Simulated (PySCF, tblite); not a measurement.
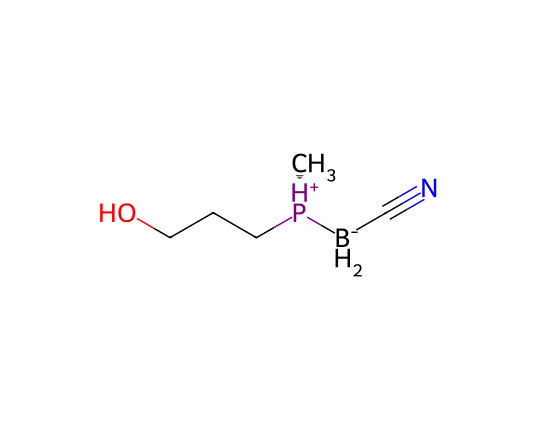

**Give its SMILES.**

C[P@H+]([BH2-]C#N)CCCO

**Give the formula, hydrogens included.**

C5H13BNOP.

**An optimisation with GFN2-xTB gave a structure of which point group?**

C1.

The parts below concern this one geometry. Atoms keep their numbers from picture to picture. Computed geometry: GFN2-xTB optimisation. A GFN2-xTB frequency run at this geometry shows a minimum.

## Shape

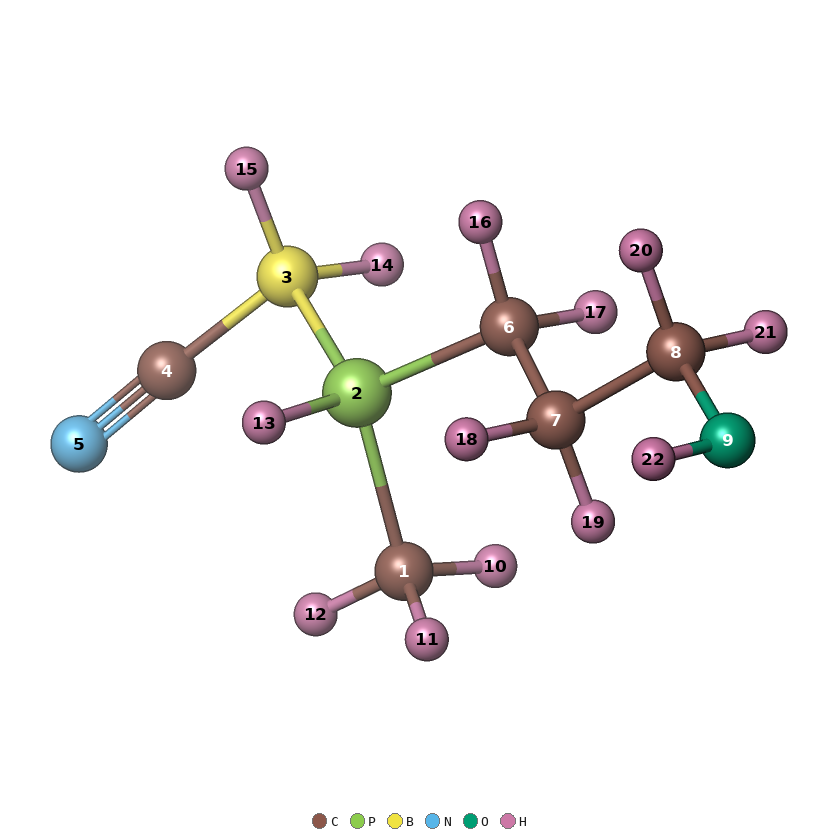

A GFN2-xTB frequency run at this geometry shows a minimum.

Which atoms are bonded, and how long are the bonds? Leave out bonds to hydrogen.

```tsv
bond	length (Å)	order
C1–P2	1.826	single
P2–B3	1.920	single
P2–C6	1.841	single
B3–C4	1.551	single
C4–N5	1.149	triple
C6–C7	1.524	single
C7–C8	1.533	single
C8–O9	1.405	single
```

## Dipole moment

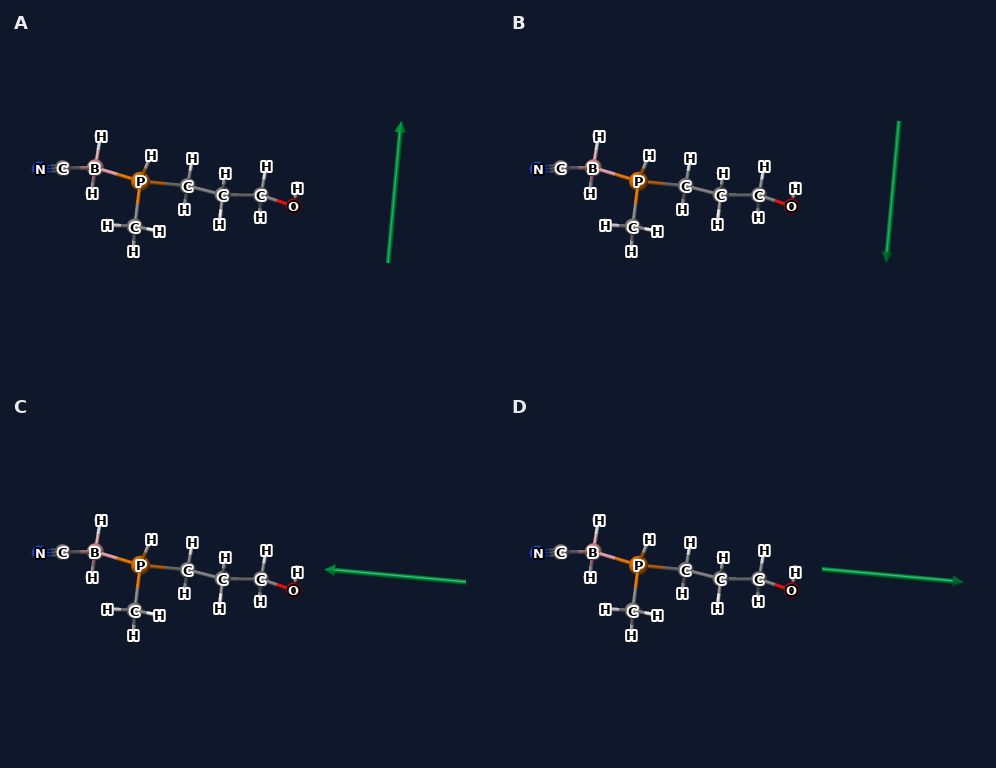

The same molecule four times, each with an arrow. A GFN2-xTB frequency run at this geometry shows a minimum. Level of theory: PBE0/pcSseg-1, gas phase (PySCF 2.14.0).

**Which arrow points along the dipole moment, from the negative to the positive end?**

D. The dipole moment is 6.85 D.

## NMR shielding

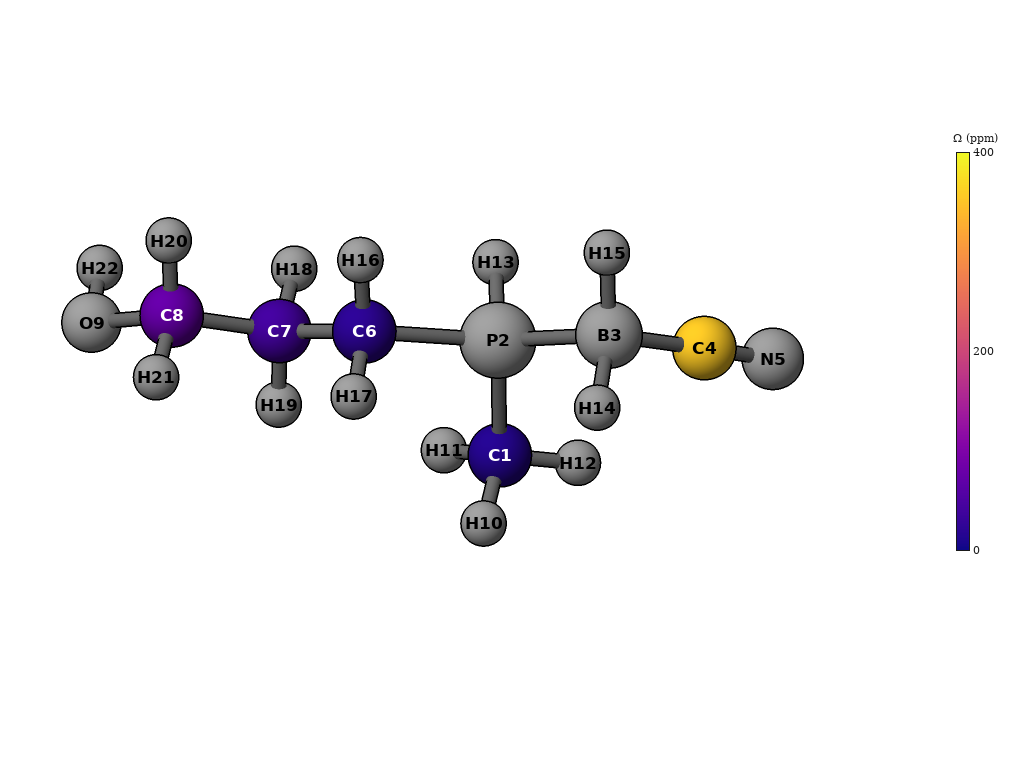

The C atoms are coloured by the span of their shielding tensor. A GFN2-xTB frequency run at this geometry shows a minimum. Method: GIAO PBE0/pcSseg-1 NMR shielding, non-relativistic, gas phase (PySCF 2.14.0). Principal shieldings σ11 ≤ σ22 ≤ σ33, span Ω = σ33 − σ11, skew κ = 3(σiso − σ22)/Ω.

**Which C atom has the most anisotropic shielding?**

C4, with a span of 355 ppm.

Give the shielding tensors of the C atoms.

```
atom    σ11    σ22    σ33   σiso      Ω      κ
  C1  175.7  181.3  191.4  182.8   15.7   0.28
  C4  −64.8  −61.2  290.2   54.7  355.0   0.98
  C6  155.8  163.7  178.4  166.0   22.6   0.31
  C7  129.0  151.1  172.7  150.9   43.6  −0.01
  C8   84.0  109.1  159.9  117.6   75.9   0.34
```

Shieldings and span in ppm.

## Charges

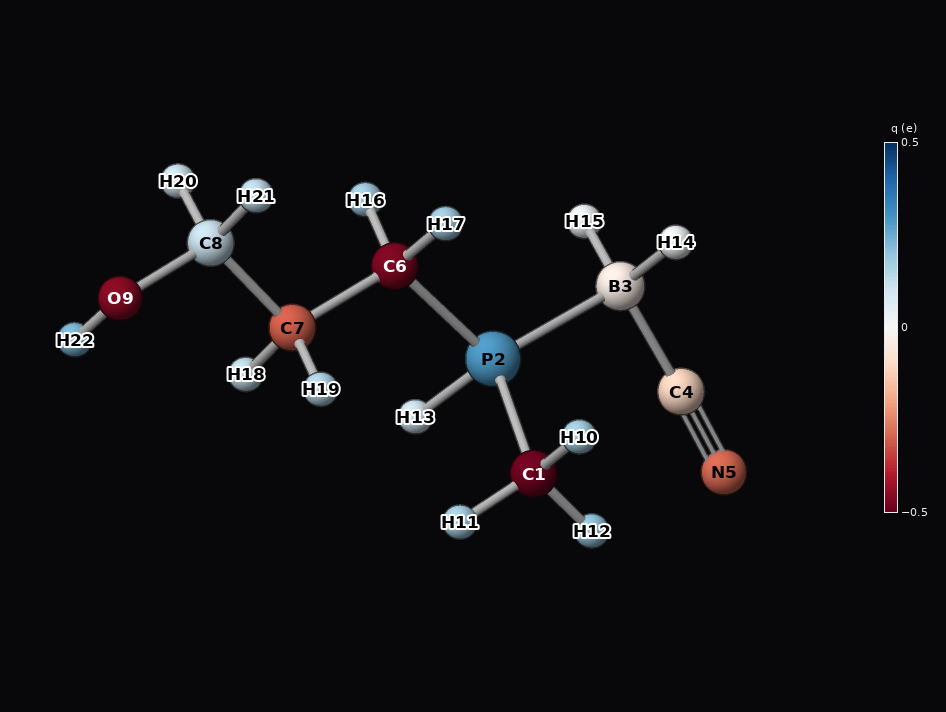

Atoms are coloured by their Mulliken charges. A GFN2-xTB frequency run at this geometry shows a minimum. Properties computed with PBE0/pcSseg-1, gas phase (PySCF 2.14.0).

**Which atom carries the highest charge (most positive or least negative)?**

P2 (0.28 e).

**And the lowest?**

C1 (−0.48 e).

Give the Mulliken charges atom by atom.

```csv
atom,value (e)
C1,−0.48
P2,0.28
B3,−0.04
C4,−0.11
N5,−0.28
C6,−0.46
C7,−0.30
C8,0.11
O9,−0.45
H10,0.17
H11,0.16
H12,0.19
H13,0.10
H14,0.02
H15,0.03
H16,0.17
H17,0.17
H18,0.12
H19,0.14
H20,0.10
H21,0.12
H22,0.23
```

Mulliken values depend strongly on the basis set and can even reverse the polarity of a bond. The geometry is semi-empirical. Around B, P such bond lengths and angles can be off by a tenth of an ångström or more and by several degrees, and values that hang on the shape move with them.

One of the runs behind this, the PBE0/pcSseg-1 NMR shielding run (22 atoms in its input), took 48 s of wall time on one thread (processor not recorded).
